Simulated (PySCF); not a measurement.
**Run report: SiHF, geometry relaxation**

System: SiHF, SMILES F[SiH].
Method: MP2/pcseg-0, RHF (PySCF 2.14.0).

The atoms were displaced at random from an optimised geometry. Figures and captions count atoms from 1; the log counts them from 0 in places.

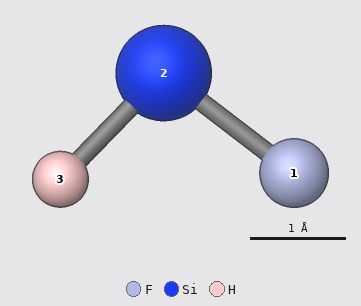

Figure 1. The starting structure (ball-and-stick view, seen at a tilt; atoms are numbered from 1 in the order of the input). Bond lengths as drawn: F–Si 1.73 Å and H–Si 1.58 Å.

Input file (input.py):
```python
from pyscf import gto, mp
from pyscf.geomopt.geometric_solver import kernel as optimise

molecule = gto.M(
    atom=[
    ('F', (-1.086135, 0.000704, -0.663783)),
    ('Si', (0.223921, 0.568302, 0.316993)),
    ('H', (1.023579, -0.788993, 0.336459)),
],
    max_memory=1860,
    verbose=3,
    basis='pcseg-0',
    charge=0,
)

myscf = molecule.RHF()
myscf.kernel()
pt = mp.MP2(myscf, frozen=6).run()
converged, mol_eq = optimise(pt, maxsteps=50, convergence_set='NWCHEM_LOOSE', coordsys='cart')
print('converged:', converged)
print(mol_eq.tostring())

myscf.reset(mol_eq)
molecule = mol_eq
myscf.kernel()
pt = mp.MP2(myscf, frozen=6).run()
e_tot = pt.e_tot
print('Final energy', e_tot)
```

Run on 1 thread of AMD EPYC (Zen 5), 96 GiB of memory available, shared host.

Command:
```bash
OMP_NUM_THREADS=1 python input.py
```

Log:
```
converged SCF energy = -388.264966053105
E(RMP2) = -388.434796899395  E_corr = -0.169830846290278
E(SCS-RMP2) = -388.433998171415  E_corr = -0.169032118309789

#|     Arguments passed to driver run_optimizer():      |#
convergence_set           NWCHEM_LOOSE
coordsys                  cart
customengine              <pyscf.geomopt.geometric_solver.PySCFEngine object>
maxiter                   50
----------------------------------------------------------
Custom engine selected.
Bonds will be generated from interatomic distances less than 1.20 times sum of covalent radii
9 Cartesian coordinates being used
Internal coordinate system (atoms numbered from 1):
Cartesian-X 1
Cartesian-Y 1
Cartesian-Z 1
Cartesian-X 2
Cartesian-Y 2
Cartesian-Z 2
Cartesian-X 3
Cartesian-Y 3
Cartesian-Z 3
<class 'geometric.internal.CartesianX'> : 3
<class 'geometric.internal.CartesianY'> : 3
<class 'geometric.internal.CartesianZ'> : 3
> ===== Optimization Info: ====
> Job type: Energy minimization
> Maximum number of optimization cycles: 50
> Initial / maximum trust radius (Angstrom): 0.100 / 0.300
> Convergence Criteria:
> Will converge when all 5 criteria are reached:
>  |Delta-E| < 1.00e-06
>  RMS-Grad  < 3.00e-03
>  Max-Grad  < 4.50e-03
>  RMS-Disp  < 3.60e-03
>  Max-Disp  < 5.40e-03
> === End Optimization Info ===

Geometry optimization cycle 1
Cartesian coordinates (Angstrom)
 Atom        New coordinates             dX        dY        dZ
   F  -1.086135   0.000704  -0.663783    0.000000  0.000000  0.000000
  Si   0.223921   0.568302   0.316993    0.000000  0.000000  0.000000
   H   1.023579  -0.788993   0.336459    0.000000  0.000000  0.000000

WARN: Mole.unit (angstrom) is changed to Bohr

converged SCF energy = -388.264966053105
E(RMP2_Scanner) = -388.434796886191  E_corr = -0.169830833086378
E(SCS-RMP2_Scanner) = -388.433998160438  E_corr = -0.169032107333802
--------------- RMP2_Scanner gradients ---------------
         x                y                z
0 F    -0.0236544509    -0.0115801836    -0.0181616343
1 Si     0.0211561245     0.0180021410     0.0188424068
2 H     0.0024983264    -0.0064219574    -0.0006807726
----------------------------------------------
cycle 1: E = -388.434796886  dE = -388.435  norm(grad) = 0.0468841
Step    0 : Gradient = 2.707e-02/3.357e-02 (rms/max) Energy = -388.4347968862
Hessian Eigenvalues: 5.00000e-01 5.00000e-01 5.00000e-01 ... 5.00000e-01 5.00000e-01 5.00000e-01

Geometry optimization cycle 2
Cartesian coordinates (Angstrom)
 Atom        New coordinates             dX        dY        dZ
   F  -1.061100   0.012960  -0.644562    0.025035  0.012256  0.019221
  Si   0.201530   0.549249   0.297051   -0.022391 -0.019053 -0.019942
   H   1.020935  -0.782196   0.337179   -0.002644  0.006797  0.000720
converged SCF energy = -388.268622881145
E(RMP2_Scanner) = -388.436967210158  E_corr = -0.168344329012897
E(SCS-RMP2_Scanner) = -388.436131466722  E_corr = -0.167508585577316
--------------- RMP2_Scanner gradients ---------------
         x                y                z
0 F     0.0025534377     0.0010542903     0.0018939523
1 Si    -0.0045062331     0.0021651452    -0.0019738292
2 H     0.0019527954    -0.0032194355     0.0000798768
----------------------------------------------
cycle 2: E = -388.43696721  dE = -0.00217032  norm(grad) = 0.00736839
Step    1 : Displace = 2.865e-02/3.553e-02 (rms/max) Trust = 1.000e-01 (=) Grad = 4.254e-03/5.375e-03 (rms/max) E (change) = -388.4369672102 (-2.170e-03) Quality = 0.987
Along Cartesian-X 1 0.505
Hessian Eigenvalues: 4.54629e-01 5.00000e-01 5.00000e-01 ... 5.00000e-01 5.00000e-01 5.93692e-01

Geometry optimization cycle 3
Cartesian coordinates (Angstrom)
 Atom        New coordinates             dX        dY        dZ
   F  -1.063209   0.012119  -0.646115   -0.002109 -0.000840 -0.001554
  Si   0.205595   0.546827   0.298672    0.004065 -0.002423  0.001621
   H   1.018979  -0.778933   0.337113   -0.001956  0.003263 -0.000067
converged SCF energy = -388.2686260898
E(RMP2_Scanner) = -388.437029373435  E_corr = -0.168403283635078
E(SCS-RMP2_Scanner) = -388.43618211572  E_corr = -0.167556025920062
--------------- RMP2_Scanner gradients ---------------
         x                y                z
0 F    -0.0002210989    -0.0000312242    -0.0001435754
1 Si    -0.0009264152     0.0018047969     0.0000564372
2 H     0.0011475140    -0.0017735728     0.0000871381
----------------------------------------------
cycle 3: E = -388.437029373  dE = -6.21633e-05  norm(grad) = 0.00294264
Step    2 : Displace = 3.961e-03/5.002e-03 (rms/max) Trust = 1.414e-01 (+) Grad = 1.699e-03/2.114e-03 (rms/max) E (change) = -388.4370293734 (-6.216e-05) Quality = 1.308
Along Cartesian-X 2 0.593
Hessian Eigenvalues: 2.63782e-01 4.99759e-01 5.00000e-01 ... 5.00000e-01 5.00000e-01 7.10976e-01

Geometry optimization cycle 4
Cartesian coordinates (Angstrom)
 Atom        New coordinates             dX        dY        dZ
   F  -1.063085   0.012107  -0.646045    0.000124 -0.000013  0.000070
  Si   0.207700   0.543311   0.298742    0.002105 -0.003516  0.000070
   H   1.016751  -0.775404   0.336972   -0.002228  0.003529 -0.000140
converged SCF energy = -388.268704675555
E(RMP2_Scanner) = -388.437046828193  E_corr = -0.168342152637845
E(SCS-RMP2_Scanner) = -388.436187237254  E_corr = -0.167482561698111
--------------- RMP2_Scanner gradients ---------------
         x                y                z
0 F    -0.0004165879     0.0000454859    -0.0002350572
1 Si     0.0001237061     0.0000869341     0.0001039459
2 H     0.0002928818    -0.0001324200     0.0001311114
----------------------------------------------
cycle 4: E = -388.437046828  dE = -1.74548e-05  norm(grad) = 0.000620513
Step    3 : Displace = 3.379e-03/4.176e-03 (rms/max) Trust = 2.000e-01 (+) Grad = 3.583e-04/4.805e-04 (rms/max) E (change) = -388.4370468282 (-1.745e-05) Quality = 1.077
Along Cartesian-Y 3 0.603
Hessian Eigenvalues: 2.41911e-01 5.00000e-01 5.00000e-01 ... 5.00000e-01 5.06111e-01 7.09979e-01

Geometry optimization cycle 5
Cartesian coordinates (Angstrom)
 Atom        New coordinates             dX        dY        dZ
   F  -1.062699   0.012020  -0.645843    0.000386 -0.000087  0.000203
  Si   0.207750   0.543076   0.298693    0.000050 -0.000234 -0.000050
   H   1.016314  -0.775083   0.336819   -0.000436  0.000321 -0.000153
converged SCF energy = -388.268723289373
E(RMP2_Scanner) = -388.437047144083  E_corr = -0.168323854709617
E(SCS-RMP2_Scanner) = -388.436186785319  E_corr = -0.167463495945654
--------------- RMP2_Scanner gradients ---------------
         x                y                z
0 F    -0.0001939209     0.0001216238    -0.0000752702
1 Si     0.0000044913    -0.0001311649    -0.0000418891
2 H     0.0001894295     0.0000095411     0.0001171593
----------------------------------------------
cycle 5: E = -388.437047144  dE = -3.1589e-07  norm(grad) = 0.00035601
```

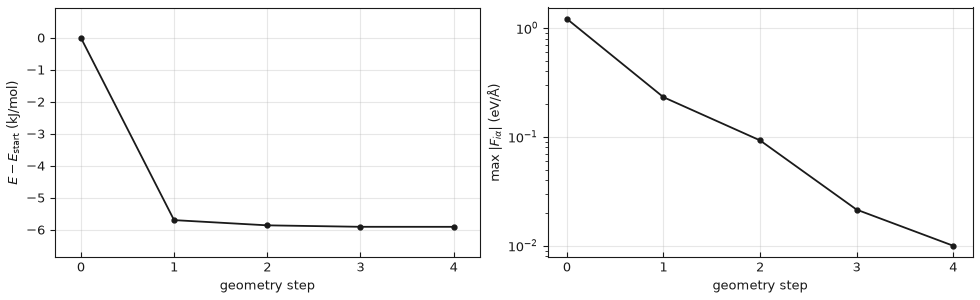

Figure 2. Progress of the relaxation, step by step (steps are counted from 0).

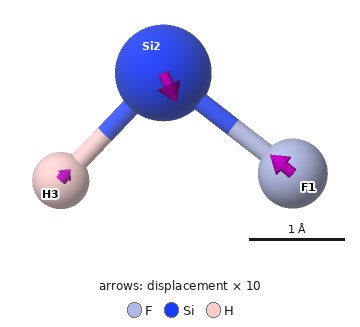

Figure 3. The starting structure with the displacements as pink arrows, magnified 10 times (ball-and-stick view, seen on its broad side). The two geometries are laid on each other by the best rigid fit. Si2 moves most after the best rigid fit: 0.035 Å. Largest moves by element: Si 0.035 Å, F 0.032 Å, H 0.016 Å. Among the contacts that change: F1–Si2 1.732 → 1.670 Å, Si2–H3 1.575 → 1.547 Å. After 4 geometry steps the energy has fallen by 5.91 kJ/mol. The largest force component goes from 1.2 to 0.01 eV/Å. (Atoms are counted from 1 in the order of the input.)

```
Step    4 : Displace = 4.376e-04/5.630e-04 (rms/max) Trust = 2.828e-01 (+) Grad = 2.055e-04/2.410e-04 (rms/max) E (change) = -388.4370471441 (-3.159e-07) Quality = 0.792
Along Cartesian-X 3 -0.576
Hessian Eigenvalues: 2.41911e-01 5.00000e-01 5.00000e-01 ... 5.00000e-01 5.06111e-01 7.09979e-01
Converged! =D

converged: True
F          -1.06269918        0.01201977       -0.64584273
Si          0.20774985        0.54307646        0.29869274
H           1.01631433       -0.77508323        0.33681899
converged SCF energy = -388.268723289393
E(RMP2) = -388.437047334533  E_corr = -0.168324045140477
E(SCS-RMP2) = -388.436186949641  E_corr = -0.167463660247874
Final energy -388.4370473345334
```

Trajectory as extended XYZ (Å, eV, eV/Å), 5 frames, from step=0 to step=4:
```
3
Properties=species:S:1:pos:R:3:forces:R:3 step=0 energy=-10569.84929
F    -1.0861    0.0007   -0.6638    1.2164   0.5955   0.9339
Si    0.2239    0.5683    0.3170   -1.0879  -0.9257  -0.9689
H     1.0236   -0.7890    0.3365   -0.1285   0.3302   0.0350
3
Properties=species:S:1:pos:R:3:forces:R:3 step=1 energy=-10569.90835
F    -1.0611    0.0130   -0.6446   -0.1313  -0.0542  -0.0974
Si    0.2015    0.5492    0.2971    0.2317  -0.1113   0.1015
H     1.0209   -0.7822    0.3372   -0.1004   0.1656  -0.0041
3
Properties=species:S:1:pos:R:3:forces:R:3 step=2 energy=-10569.91004
F    -1.0632    0.0121   -0.6461    0.0114   0.0016   0.0074
Si    0.2056    0.5468    0.2987    0.0476  -0.0928  -0.0029
H     1.0190   -0.7789    0.3371   -0.0590   0.0912  -0.0045
3
Properties=species:S:1:pos:R:3:forces:R:3 step=3 energy=-10569.91051
F    -1.0631    0.0121   -0.6460    0.0214  -0.0023   0.0121
Si    0.2077    0.5433    0.2987   -0.0064  -0.0045  -0.0053
H     1.0168   -0.7754    0.3370   -0.0151   0.0068  -0.0067
3
Properties=species:S:1:pos:R:3:forces:R:3 step=4 energy=-10569.91052
F    -1.0627    0.0120   -0.6458    0.0100  -0.0063   0.0039
Si    0.2077    0.5431    0.2987   -0.0002   0.0067   0.0022
H     1.0163   -0.7751    0.3368   -0.0097  -0.0005  -0.0060
```

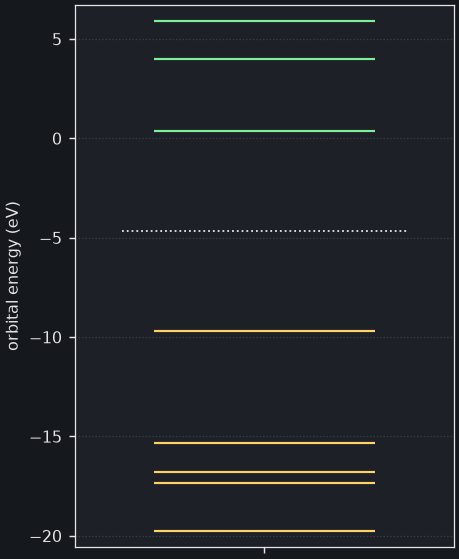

Figure 4. Orbital energies near the frontier (SCF reference); the dotted line parts filled from empty levels, and levels within 0.02 eV of each other stand side by side. Highest filled −9.70 eV, lowest empty 0.36 eV, 10.06 eV apart.

Key numbers:

| quantity | value |
| --- | --- |
| outcome | converged |
| total energy | −388.437047 hartree |
| SCF energy | −388.268723 hartree |
| correlation energy | −0.168324 hartree |
| basis functions | 24 |
| HOMO of the SCF reference | −9.70 eV |
| LUMO of the SCF reference | 0.36 eV |
| wall time | 1 s |
| peak memory | 0.14 GiB |
